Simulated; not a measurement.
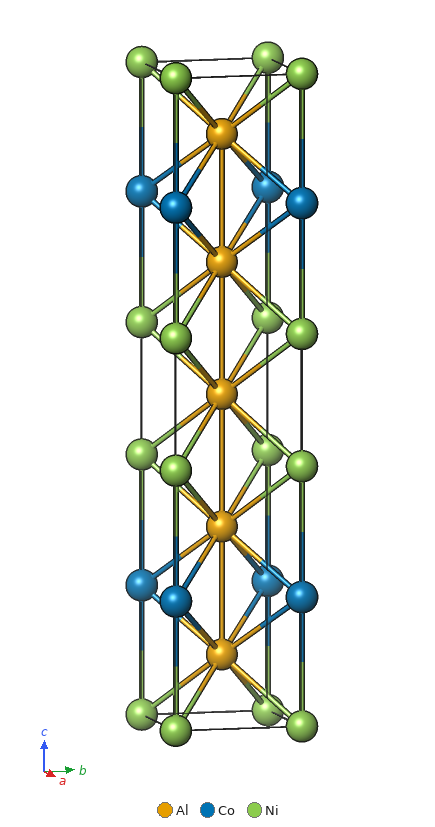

The image is a ball-and-stick drawing of a crystal, viewed slightly off an axis. The edges of the conventional unit cell are marked. Cell: a = 2.87 Å, b = 2.87 Å, c = 14.46 Å, α = 90.00°, β = 90.00°, γ = 90.00°.

Provenance: a structure type filled with these elements by a generator (whether the compound takes this form wasn't checked). Earlier steps of the study may have refined or changed the cell and positions. It was run through an electronic-structure code as a DFT input.

Characterise what is shown.

Answer. The formula is Al$_{5}$Co$_{2}$Ni$_{3}$. Its lattice is primitive tetragonal, its space group P4/mmm (No. 123). It has 10 atoms to the cell (5 Al, 2 Co, 3 Ni).

Setup: DFT PBE, scalar-relativistic, plane waves, PAW; plane waves up to 420 eV, a 14×14×4 mesh of k-points, Gaussian smearing of 0.1 eV, collinear spins.

Which atoms carry magnetic moments in this run, and how do they order?

Answer. The state reached is ferromagnetic. Sizes: Co 0.3 μB; net moment 0.6 μB in the run's cell of 10 atoms.

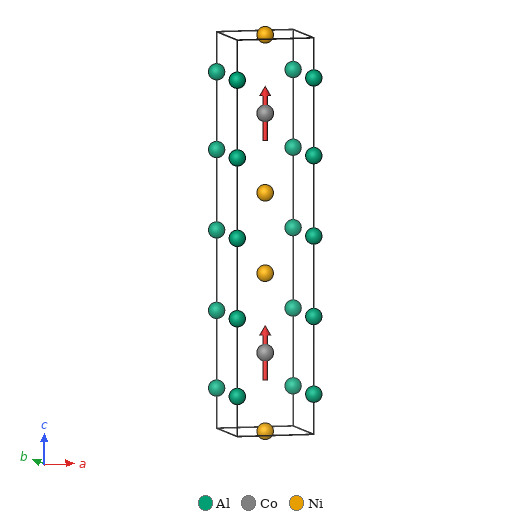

Site moments above 0.25 μB as arrows, small induced ones on non-metal atoms left out (red along the largest or up, blue against, purple across). The run's cell of 10 atoms is drawn, so axes and origin can differ from the first picture.

Metal or not?

Answer. A metal: bands cross the Fermi level.

How are the electrons shared out in a Bader analysis?

Answer. Al +1.66 to +1.76 e; Co -1.88 e; Ni -1.64 to -1.61 e.

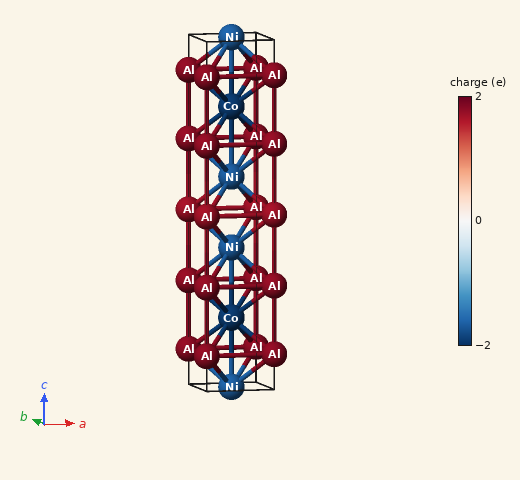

The atoms coloured by those charges. The run's cell of 10 atoms is drawn, so axes and origin can differ from the first picture.

Do the forces and the stress vanish for this geometry?

Answer. Yes. All forces vanish to within 0.01 eV/Å. The pressure is 0.0 GPa, close to zero.

Run time: the run behind this (10 atoms in its input, 3 SCF iterations) took 2.1 min (wall time) on 4 threads of AMD EPYC 7R43 (Zen 3), with a peak memory of 1.5 GiB. Launch command: `dft run input.yaml --threads 4 --pin off --max-ram 8192MiB --backend cpu --events-out ev --progress --plain --runs-dir out`. The host was shared, so the time is rough. The program was a development build.
